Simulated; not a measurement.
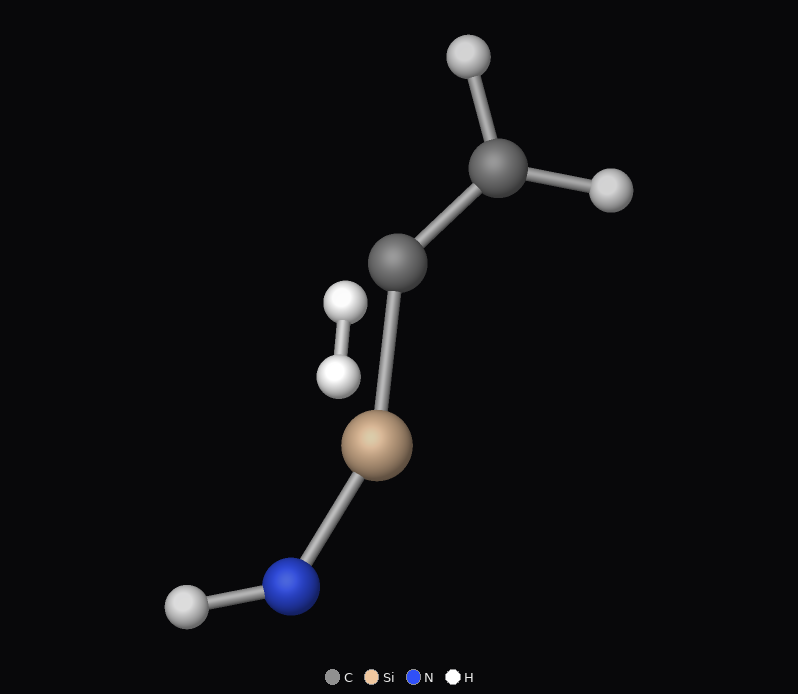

Rendered structure (ball-and-stick style).

Computed geometry: PBE0-D4/def2-TZVP optimisation. No frequency run is at hand to confirm it as a minimum.

What does the picture show?

It has 9 atoms: 2 carbon, 5 hydrogen, 1 nitrogen and 1 silicon (C2H5NSi). Judged by distances it falls into 2 fragments: C2H3NSi, H2. This geometry has C1 symmetry. Coordination: 1 C trigonal planar; 1 C bent; 1 Si bent; 1 N bent.

The PBE0-D4/def2-TZVP run behind this (9 atoms in its input) took 39 s of wall time on 2 threads of Intel Xeon 6975P-C. The host was shared, and the program was a development build.
